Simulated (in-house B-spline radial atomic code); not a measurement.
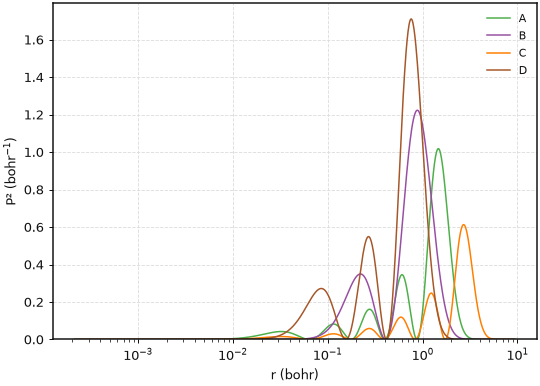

The Pu⁹⁺ ion; electrons: [Xe] 4f14 5d9 5f3 6s2 6p2 7p1 (high spin). Computed with an in-house B-spline radial code: non-relativistic PBE, spin-polarised, spherical fractional occupations, point nucleus, basis-set limit.

```
Z = 94
electrons = 85.0
configuration = [Xe] 4f14 5d9 5f3 6s2 6p2 7p1
hamiltonian = nr
method = pbe,pbe
spin_polarised = True
```

Launched within a batch that task.json describes:
```bash
python run_scf.py task.json out
```

The plot shows the radial probability densities P² of 7p up, 5f up, 6p up and 5d up.

**Which curve belongs to which orbital?**

A is 6p up; B is 5f up; C is 7p up; D is 5d up. 5d up: outer maximum at 0.756 bohr, ⟨r⟩ = 0.818 bohr, 2 nodes, eigenvalue −251.9 eV; 5f up: outer maximum at 0.879 bohr, ⟨r⟩ = 1.01 bohr, 1 node, eigenvalue −141.5 eV; 6p up: outer maximum at 1.46 bohr, ⟨r⟩ = 1.52 bohr, 4 nodes, eigenvalue −134.9 eV; 7p up: outer maximum at 2.71 bohr, ⟨r⟩ = 2.68 bohr, 5 nodes, eigenvalue −72.5 eV.

The run behind this took 0.15 s on one thread (processor not recorded).
